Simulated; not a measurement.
Input

```
crystal:
  lattice:
    - [0.0, 5.3622605492, 5.3622605492]
    - [5.3622605492, 0.0, 5.3622605492]
    - [5.3622605492, 5.3622605492, 0.0]
  atoms:
    - { symbol: Al, position: [0.5, 0.5, 0.5] }
    - { symbol: C, position: [0.7926644861, 0.2073355139, 0.2073355139] }
    - { symbol: C, position: [0.2073355139, 0.7926644861, 0.2073355139] }
    - { symbol: C, position: [0.2073355139, 0.2073355139, 0.7926644861] }
    - { symbol: C, position: [0.2073355139, 0.7926644861, 0.7926644861] }
    - { symbol: C, position: [0.7926644861, 0.2073355139, 0.7926644861] }
    - { symbol: C, position: [0.7926644861, 0.7926644861, 0.2073355139] }
    - { symbol: Au, position: [0.0, 0.0, 0.0], spin: 0.89 }
    - { symbol: "N", position: [0.6842794345, 0.3157205655, 0.3157205655] }
    - { symbol: "N", position: [0.3157205655, 0.6842794345, 0.3157205655] }
    - { symbol: "N", position: [0.3157205655, 0.3157205655, 0.6842794345] }
    - { symbol: "N", position: [0.3157205655, 0.6842794345, 0.6842794345] }
    - { symbol: "N", position: [0.6842794345, 0.3157205655, 0.6842794345] }
    - { symbol: "N", position: [0.6842794345, 0.6842794345, 0.3157205655] }
basis:
  ecutwfc: 420
kpoints:
  mp_grid: { grid: [6, 6, 6] }
  band_path:
    path:
      - [[0.0, 0.0, 0.0], [0.5, 0.0, 0.5], [0.625, 0.25, 0.625]]
      - [[0.375, 0.375, 0.75], [0.0, 0.0, 0.0], [0.5, 0.5, 0.5], [0.5, 0.25, 0.75], [0.5, 0.0, 0.5]]
    npoints: 10
hamiltonian:
  xc: pbe
scf:
  occupations: { method: gaussian, width: 0.02 }
  n_extra_bands: 35
output:
  forces: true
  stress: true
  eigenvalues: true
  populations: true
  dos: { projected: true, de: 0.02, nscf_kmesh: { grid: [9, 9, 9] } }
  bader: false
  write_density: true
  write_potential: true
  elf: true
  volumetric_format: npy
magnetization:
  spin_polarized: true
checkpoint:
  read: start.run
  write: ck
  compress: false
  write_wavefunctions: false
  write_every: 100000
```

Command:

```sh
dft run input.yaml --threads 1 --pin off --max-ram 2560MiB --backend cpu --events-out ev --progress --plain --runs-dir out
```

Below, planes, directions and counts refer to the conventional cell (a = 10.72 Å, b = 10.72 Å, c = 10.72 Å, α = 90.00°, β = 90.00°, γ = 90.00°).

Space group Fm-3m; a structure generated by program, which may or may not match a known phase; spin-polarised.

Level of theory: DFT PBE, scalar-relativistic, plane waves, PAW.

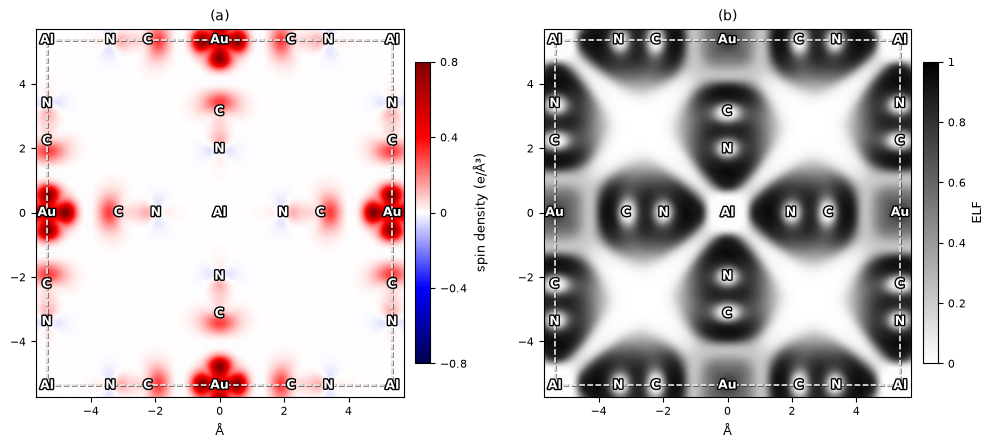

AlAuC₆N₆. (a) magnetisation density (up minus down); (b) ELF on the (010) plane of the conventional cell.

The density is the valence pseudo-density of a PAW calculation; it isn't the true density close to the nuclei.

**Describe what can be read from this map.**

Atoms in the plane: Al, C, Au and N. C–N (1.16 Å): the ELF peaks at about 0.85 between the atoms (inside overlapping PAW spheres, so only a guide) (a short, multiple covalent bond). Al–N (1.98 Å): the ELF peaks at about 0.95 in the valence shell of N, 0.7 Å from its nucleus, and is about 0.90 at the midpoint. Au–C (2.22 Å): the ELF peaks at about 0.95 in the valence shell of C, 0.6 Å from its nucleus, and drops to about 0.25 between the two atoms. The features right at Au lie inside the PAW spheres, where the map follows smoothed inner orbitals and isn't to be read closely. The largest spin moments sit on Au: +0.8 μB (×4) in one cell of 56 atoms, with smaller moments on other sites: C (up to +0.06 μB): parallel main moments, as they must be, since the calculation's own cell holds one magnetic site. The cell of the calculation (14 atoms) carries 2.0 μB of net spin moment.

Run time: the run behind this (14 atoms in its input, 3 SCF iterations) took 3.1 min (wall time) on one thread of Intel Xeon Platinum 8259CL (Skylake/Cascade Lake), with a peak memory of 1.5 GiB. The host was shared, so the time is rough. The program was a development build.
